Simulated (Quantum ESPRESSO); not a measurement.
**Effective band structure of ZnCd7S8 (Cd on 88 % of the Zn sites, one arrangement)**

Aim: the bands of ZnCd7S8 (Cd on 88 % of the Zn sites, one arrangement) unfolded onto the small cell's zone, to see what the second element does to them. Spin–orbit coupling is left out of the bands unless a step names it.

Method: DFT, LDA, plane waves, ultrasoft GBRV pseudopotentials, scalar-relativistic, in Quantum ESPRESSO 7.5.

The structure was built from a prototype and need not be the compound's stable phase.

**1. The structure**

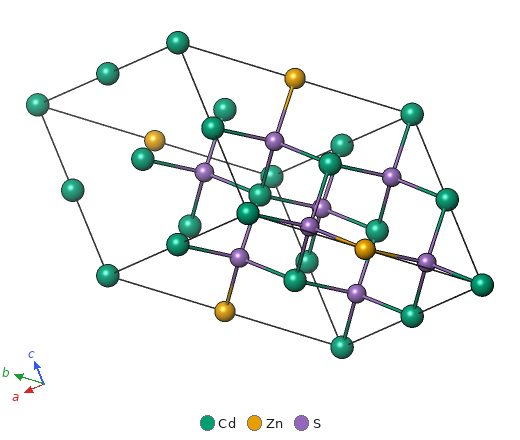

The starting structure, seen from a free direction (cadmium teal, zinc orange, sulfur purple). Bonds to atoms that aren't drawn are left out. Some periodic images of atoms are drawn too.

**2. Relaxing the atoms**

Atoms near a foreign or missing neighbour move off the ideal sites, so they are relaxed first.

Contents of relax.in:

```
&control
  calculation = 'relax'
  prefix = 'pes'
  outdir = './tmp'
  pseudo_dir = './pp'
  tprnfor = .true.
  nstep = 40
  forc_conv_thr = 0.00117
/
&system
  ibrav = 0
  nat = 16
  ntyp = 3
  ecutwfc = 40.0
  ecutrho = 200.0
  occupations = 'smearing'
  nbnd = 94
  smearing = 'fd'
  degauss = 0.00147
/
&electrons
  conv_thr = 9.6e-08
  mixing_beta = 0.5
  electron_maxstep = 120
/
&ions
/
ATOMIC_SPECIES
Cd 112.4140 cd_lda_v1.uspp.F.UPF
Zn 65.3800 zn_lda_v1.uspp.F.UPF
S 32.0600 s_lda_v1.4.uspp.F.UPF
CELL_PARAMETERS angstrom
 0.000000000 5.777375000 5.777375000
 5.777375000 0.000000000 5.777375000
 5.777375000 5.777375000 0.000000000
ATOMIC_POSITIONS crystal
Cd 0.000000000 0.000000000 0.000000000
Cd 0.000000000 0.000000000 0.500000000
Zn 0.000000000 0.500000000 0.000000000
Cd 0.000000000 0.500000000 0.500000000
Cd 0.500000000 0.000000000 0.000000000
Cd 0.500000000 0.000000000 0.500000000
Cd 0.500000000 0.500000000 0.000000000
Cd 0.500000000 0.500000000 0.500000000
S 0.125000000 0.125000000 0.125000000
S 0.125000000 0.125000000 0.625000000
S 0.125000000 0.625000000 0.125000000
S 0.125000000 0.625000000 0.625000000
S 0.625000000 0.125000000 0.125000000
S 0.625000000 0.125000000 0.625000000
S 0.625000000 0.625000000 0.125000000
S 0.625000000 0.625000000 0.625000000
K_POINTS automatic
4 4 4 0 0 0
```

Launch:

```
$ OMP_NUM_THREADS=1 mpirun -n 8 pw.x -nk 8 -in relax.in > relax.out
```

The log of the run:

```text
Program PWSCF v.7.5 starts

     This program is part of the open-source Quantum ESPRESSO suite
     for quantum simulation of materials; please cite
         "P. Giannozzi et al., J. Phys.:Condens. Matter 21 395502 (2009);
         "P. Giannozzi et al., J. Phys.:Condens. Matter 29 465901 (2017);
         "P. Giannozzi et al., J. Chem. Phys. 152 154105 (2020);
          URL
     in publications or presentations arising from this work. More details at

     Parallel version (MPI & OpenMP), running on       8 processor cores
     Number of MPI processes:                 8
     Threads/MPI process:                     1

     MPI processes distributed on     1 nodes
     15960 MiB available memory on the printing compute node when the environment starts

     Current dimensions of program PWSCF are:
     Max number of different atomic species (ntypx) = 10
     Max number of k-points (npk) =  40000
     Max angular momentum in pseudopotentials (lmaxx) =  4
     Message from routine setup:
     using ibrav=0 with symmetry is DISCOURAGED, use correct ibrav instead

     K-points division:     npool     =       8
     Subspace diagonalization in iterative solution of the eigenvalue problem:
     a serial algorithm will be used

     G-vector sticks info
     --------------------
     sticks:   dense  smooth     PW     G-vecs:    dense   smooth      PW
     Sum        3283    2635    733               124389    89115   12939

     Using Slab Decomposition

     bravais-lattice index     =            0
     lattice parameter (alat)  =      15.4399  a.u.
     unit-cell volume          =    2602.6650 (a.u.)^3
     number of atoms/cell      =           16
     number of atomic types    =            3
     number of electrons       =       152.00
     number of Kohn-Sham states=           94
     kinetic-energy cutoff     =      40.0000  Ry
     charge density cutoff     =     200.0000  Ry
     scf convergence threshold =      9.6E-08
     mixing beta               =       0.5000
     number of iterations used =            8  plain     mixing
     energy convergence thresh.=      1.0E-04
     force convergence thresh. =      1.2E-03
     Exchange-correlation=  SLA  PZ   NOGX NOGC
                           (   1   1   0   0   0   0   0)
     nstep                     =           40

     celldm(1)=  15.439898  celldm(2)=   0.000000  celldm(3)=   0.000000
     celldm(4)=   0.000000  celldm(5)=   0.000000  celldm(6)=   0.000000

     crystal axes: (cart. coord. in units of alat)
               a(1) = (   0.000000   0.707107   0.707107 )
               a(2) = (   0.707107   0.000000   0.707107 )
               a(3) = (   0.707107   0.707107   0.000000 )

     reciprocal axes: (cart. coord. in units 2 pi/alat)
               b(1) = ( -0.707107  0.707107  0.707107 )
               b(2) = (  0.707107 -0.707107  0.707107 )
               b(3) = (  0.707107  0.707107 -0.707107 )

     PseudoPot. # 1 for Cd read from file:
     ./pp/cd_lda_v1.uspp.F.UPF
     Pseudo is Ultrasoft + core correction, Zval = 12.0
     Generated by new atomic code, or converted to UPF format
     Using radial grid of  889 points,  6 beta functions with:
                l(1) =   0
                l(2) =   0
                l(3) =   1
                l(4) =   1
                l(5) =   2
                l(6) =   2
     Q(r) pseudized with  6 coefficients,  rinner =    1.000   1.000   1.000
                                                       1.000   1.000

     PseudoPot. # 2 for Zn read from file:
     ./pp/zn_lda_v1.uspp.F.UPF
     Pseudo is Ultrasoft, Zval = 20.0
     Generated by new atomic code, or converted to UPF format
     Using radial grid of  943 points,  6 beta functions with:
                l(1) =   0
                l(2) =   0
                l(3) =   1
                l(4) =   1
                l(5) =   2
                l(6) =   2
     Q(r) pseudized with  8 coefficients,  rinner =    1.100   1.100   1.100
                                                       1.100   1.100

     PseudoPot. # 3 for S  read from file:
     ./pp/s_lda_v1.4.uspp.F.UPF
     Pseudo is Ultrasoft + core correction, Zval =  6.0
     Generated by new atomic code, or converted to UPF format
     Using radial grid of  907 points,  6 beta functions with:
                l(1) =   0
                l(2) =   0
                l(3) =   1
                l(4) =   1
                l(5) =   2
                l(6) =   2
     Q(r) pseudized with  8 coefficients,  rinner =    1.300   1.300   1.300
                                                       1.300   1.300

     atomic species   valence    mass     pseudopotential
     Cd               12.00   112.41400     Cd( 1.00)
     Zn               20.00    65.38000     Zn( 1.00)
     S                 6.00    32.06000     S ( 1.00)

     24 Sym. Ops. (no inversion) found (20 have fractional translation)

   Cartesian axes

     site n.     atom                  positions (alat units)
         1        Cd     tau(   1) = (   0.0000000   0.0000000   0.0000000  )
         2        Cd     tau(   2) = (   0.3535534   0.3535534   0.0000000  )
         3        Zn     tau(   3) = (   0.3535534   0.0000000   0.3535534  )
         4        Cd     tau(   4) = (   0.7071068   0.3535534   0.3535534  )
         5        Cd     tau(   5) = (   0.0000000   0.3535534   0.3535534  )
         6        Cd     tau(   6) = (   0.3535534   0.7071068   0.3535534  )
         7        Cd     tau(   7) = (   0.3535534   0.3535534   0.7071068  )
         8        Cd     tau(   8) = (   0.7071068   0.7071068   0.7071068  )
         9        S      tau(   9) = (   0.1767767   0.1767767   0.1767767  )
        10        S      tau(  10) = (   0.5303301   0.5303301   0.1767767  )
        11        S      tau(  11) = (   0.5303301   0.1767767   0.5303301  )
        12        S      tau(  12) = (   0.8838835   0.5303301   0.5303301  )
        13        S      tau(  13) = (   0.1767767   0.5303301   0.5303301  )
        14        S      tau(  14) = (   0.5303301   0.8838835   0.5303301  )
        15        S      tau(  15) = (   0.5303301   0.5303301   0.8838835  )
        16        S      tau(  16) = (   0.8838835   0.8838835   0.8838835  )

     number of k points=     8  Fermi-Dirac smearing, width (Ry)=  0.0015
                       cart. coord. in units 2pi/alat
        k(    1) = (   0.0000000   0.0000000   0.0000000), wk =   0.0312500
        k(    2) = (   0.1767767   0.1767767  -0.1767767), wk =   0.2500000
        k(    3) = (  -0.3535534  -0.3535534   0.3535534), wk =   0.1250000
[...]
k =-0.7071 0.3536 0.0000 ( 11096 PWs)   bands (ev):

[...]
the Fermi energy is     5.9685 ev

!    total energy              =   -1456.31554709 Ry
     estimated scf accuracy    <          7.1E-10 Ry
     smearing contrib. (-TS)   =      -0.00000000 Ry
     internal energy E=F+TS    =   -1456.31554709 Ry

     The total energy is F=E-TS. E is the sum of the following terms:
     one-electron contribution =    -774.74391424 Ry
     hartree contribution      =     486.42957014 Ry
     xc contribution           =    -381.68718277 Ry
     ewald contribution        =    -786.31402022 Ry

     convergence has been achieved in   6 iterations

[...]
Forces acting on atoms (cartesian axes, Ry/au):

[...]
Total force =     0.005526     Total SCF correction =     0.000174
     Energy error            =      5.7E-05 Ry
     Gradient error          =      2.2E-03 Ry/Bohr

     number of scf cycles    =   7
     number of bfgs steps    =   6

     energy             old  =   -1456.3154903724 Ry
     energy             new  =   -1456.3155470934 Ry

     CASE: energy            _new < energy            _old

     new trust radius        =       0.0054792430 bohr
     new conv_thr            =       0.0000000010 Ry

ATOMIC_POSITIONS (crystal)
[...]
S                0.1185586462        0.1443240613        0.1185586462
S                0.1252814192        0.1249061936        0.6249061936
S                0.1185586462        0.6185586462        0.1185586462
S                0.1185586462        0.6185586462        0.6443240613
S                0.6249061936        0.1249061936        0.1252814192
S                0.6249061936        0.1249061936        0.6249061936
S                0.6443240613        0.6185586462        0.1185586462
S                0.6249061936        0.6252814192        0.6249061936

     XML data file
     NEW-OLD atomic charge density approx. for the potential

     Check: negative core charge=   -0.000001

[...]
total cpu time spent up to now is      259.7 secs

     per-process dynamical memory:   154.5 Mb

     Self-consistent Calculation

     iteration #  1     ecut=    40.00 Ry     beta= 0.50
     Davidson diagonalization with overlap
     ethr =  1.00E-06,  avg # of iterations =  4.2

     Threshold (ethr) on eigenvalues was too large:
     Diagonalizing with lowered threshold

     Davidson diagonalization with overlap
     ethr =  3.63E-08,  avg # of iterations =  5.0

     negative rho (up, down):  1.593E-01 0.000E+00

     total cpu time spent up to now is      268.6 secs

     total energy              =   -1456.31560116 Ry
     estimated scf accuracy    <       0.00001667 Ry

     iteration #  2     ecut=    40.00 Ry     beta= 0.50
     Davidson diagonalization with overlap
     ethr =  1.10E-08,  avg # of iterations =  3.8

     negative rho (up, down):  1.593E-01 0.000E+00

     total cpu time spent up to now is      272.4 secs

     total energy              =   -1456.31560652 Ry
     estimated scf accuracy    <       0.00000764 Ry

     iteration #  3     ecut=    40.00 Ry     beta= 0.50
     Davidson diagonalization with overlap
     ethr =  5.03E-09,  avg # of iterations =  2.0

     negative rho (up, down):  1.593E-01 0.000E+00

     total cpu time spent up to now is      275.8 secs

     total energy              =   -1456.31560804 Ry
     estimated scf accuracy    <       0.00000029 Ry

     iteration #  4     ecut=    40.00 Ry     beta= 0.50
     Davidson diagonalization with overlap
     ethr =  1.88E-10,  avg # of iterations =  5.5

     negative rho (up, down):  1.593E-01 0.000E+00

     total cpu time spent up to now is      281.5 secs

     total energy              =   -1456.31560834 Ry
     estimated scf accuracy    <       0.00000012 Ry

     iteration #  5     ecut=    40.00 Ry     beta= 0.50
     Davidson diagonalization with overlap
     ethr =  7.66E-11,  avg # of iterations =  2.8

     negative rho (up, down):  1.593E-01 0.000E+00

     total cpu time spent up to now is      284.7 secs

     total energy              =   -1456.31560835 Ry
     estimated scf accuracy    <       0.00000003 Ry

     iteration #  6     ecut=    40.00 Ry     beta= 0.50
     Davidson diagonalization with overlap
     ethr =  1.70E-11,  avg # of iterations =  4.8

     negative rho (up, down):  1.593E-01 0.000E+00

     total cpu time spent up to now is      288.9 secs

     total energy              =   -1456.31560835 Ry
     estimated scf accuracy    <          6.4E-09 Ry

     iteration #  7     ecut=    40.00 Ry     beta= 0.50
     Davidson diagonalization with overlap
     ethr =  4.24E-12,  avg # of iterations =  3.4

     negative rho (up, down):  1.593E-01 0.000E+00

     total cpu time spent up to now is      292.2 secs

     End of self-consistent calculation

          k = 0.0000 0.0000 0.0000 ( 11113 PWs)   bands (ev):

[...]
11.7555  11.7555  12.1986  12.2586  12.2587  12.2587

          k = 0.1768 0.1768-0.1768 ( 11116 PWs)   bands (ev):

[...]
11.6007  11.6007  11.6111  11.9742  11.9742  12.3781

          k =-0.3536-0.3536 0.3536 ( 11180 PWs)   bands (ev):

[...]
10.9867  10.9867  11.3416  11.8281  12.2181  12.2181

          k = 0.3536 0.0000 0.0000 ( 11138 PWs)   bands (ev):

[...]
11.5955  11.7701  11.7723  11.7723  12.2239  12.2239

          k =-0.1768-0.5303 0.5303 ( 11100 PWs)   bands (ev):

[...]
11.0194  11.1993  11.2183  11.6266  12.0460  12.0601

          k = 0.0000-0.3536 0.3536 ( 11100 PWs)   bands (ev):

[...]
11.1140  11.2459  11.3765  11.4879  12.1230  12.1717

          k =-0.7071 0.0000 0.0000 ( 11094 PWs)   bands (ev):

[...]
11.3966  11.4695  11.4770  11.4770  11.8436  12.1391

          k =-0.7071 0.3536 0.0000 ( 11096 PWs)   bands (ev):

[...]
-2.0086  -1.9967  -1.9779  -1.9609  -1.9533  -1.8756  -1.8494  -1.8084
    -1.7952  -1.7864  -1.7806  -1.7635  -1.7586  -1.7580  -1.7539  -1.7294
    -1.7192  -1.7099  -1.7096  -1.5406  -1.5267  -1.2463  -1.2449  -0.6359
    -0.5338  -0.5137  -0.5125  -0.5120   1.2072   1.4571   1.5027   1.5030
     2.4077   2.5273   2.6097   2.6275   2.8646   2.8914   2.9189   2.9806
     3.7989   3.8526   3.9197   4.0262   4.0495   4.0747   4.0794   4.0978
     4.6448   4.7095   4.7406   4.7707   9.0162   9.1590   9.2145   9.2401
    10.1525  10.1775  10.1968  10.2907  10.6625  10.6670  10.6868  10.7646
    10.8807  11.0142  11.1688  11.2222  11.9627  12.0968

     the Fermi energy is     5.9695 ev

!    total energy              =   -1456.31560835 Ry
     estimated scf accuracy    <          9.6E-10 Ry
     smearing contrib. (-TS)   =      -0.00000000 Ry
     internal energy E=F+TS    =   -1456.31560835 Ry

     The total energy is F=E-TS. E is the sum of the following terms:
     one-electron contribution =    -774.71072022 Ry
     hartree contribution      =     486.41026181 Ry
     xc contribution           =    -381.68643811 Ry
     ewald contribution        =    -786.32871183 Ry

     convergence has been achieved in   7 iterations

     negative rho (up, down):  1.593E-01 0.000E+00

     Forces acting on atoms (cartesian axes, Ry/au):

     atom    1 type  1   force =    -0.00000000    0.00134064    0.00000000
     atom    2 type  1   force =    -0.00134064    0.00000000   -0.00000000
     atom    3 type  2   force =     0.00000000   -0.00000000   -0.00000000
     atom    4 type  1   force =    -0.00000000    0.00000000    0.00134064
     atom    5 type  1   force =     0.00000000   -0.00000000   -0.00134064
     atom    6 type  1   force =     0.00000000   -0.00000000   -0.00000000
     atom    7 type  1   force =     0.00134064   -0.00000000    0.00000000
     atom    8 type  1   force =     0.00000000   -0.00134064   -0.00000000
     atom    9 type  3   force =    -0.00007066
```

Wall time 5.5 min (8 MPI ranks of Arm Neoverse V1, shared host).

The steps of the relaxation:

```tsv
step	energy less that of the first step (eV)	largest force (eV/Å)
1	0.0000	1.0062
2	-0.0775	0.8616
3	-0.1485	0.6953
4	-0.2259	0.4294
5	-0.2712	0.0881
6	-0.2720	0.0726
7	-0.2728	0.0578
8	-0.2736	0.0345
9	-0.2741	0.0138
```

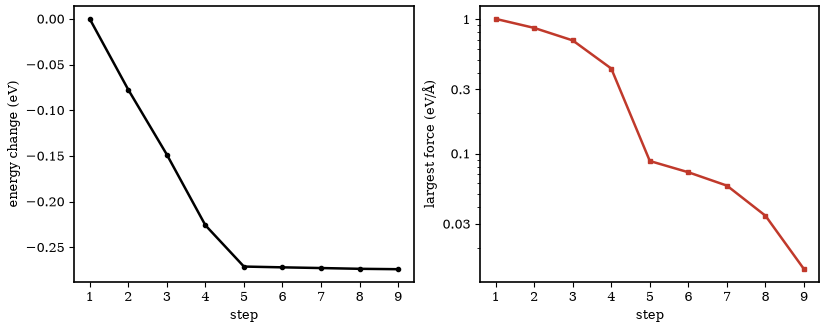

Energy and largest force along the relaxation.

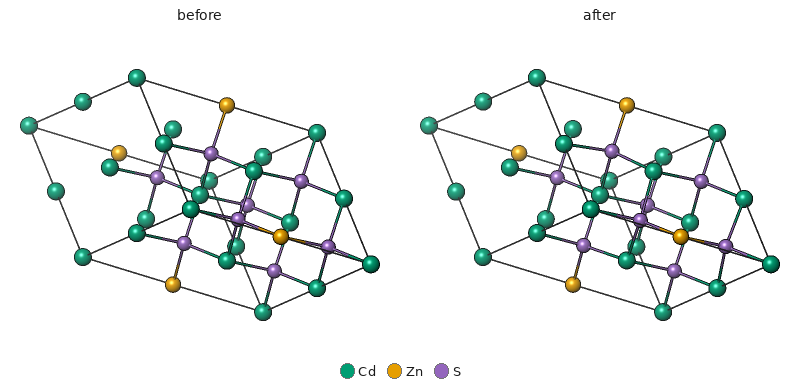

Before and after, at one scale. Bonds to atoms that aren't drawn are left out.

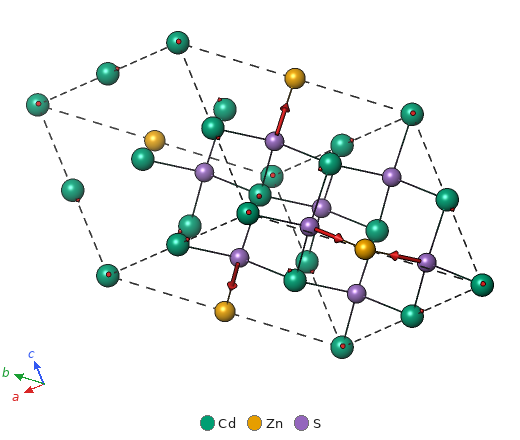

Displacements in the relaxation, exaggerated; the longest in the cell stands for 0.13 Å. Bonds to atoms that aren't drawn are left out. Some periodic images of atoms are drawn too.

The atoms that moved most (Å):

```tsv
atom	dx	dy	dz	length
S11	-0.075	-0.075	-0.075	0.129
S15	-0.075	0.075	0.075	0.129
S9	0.075	-0.075	0.075	0.129
S12	0.075	0.075	-0.075	0.129
Cd1	0.000	0.014	0.000	0.014
Cd2	-0.014	0.000	0.000	0.014
Cd4	0.000	0.000	0.014	0.014
Cd5	0.000	0.000	-0.014	0.014
```

Numbers from this step:

| Quantity | Value |
| --- | --- |
| free energy | -19814.1837 eV |
| Fermi energy | 5.971 eV |
| gap on the k-mesh | 0.9006 eV |

The relaxation ends 17 meV an atom lower, with a largest force of 0.014 eV/Å.

(Continued in part 2 of 5.)

[Logs are printed without paths, hosts, clocks, repeated set-up lines and the standing remarks that a program may print on its own settings, such as how far it seeks lower states.]

[Hosts, paths, dates, database ids (printed as entryN), source tags and the programs' standing remarks are cut or masked in the printed files.]

[Maps of the electrostatic potential energy from the unnamed code leave out the sawtooth potential of an applied field or a dipole correction, so their vacuum need not be flat; work functions include it.]
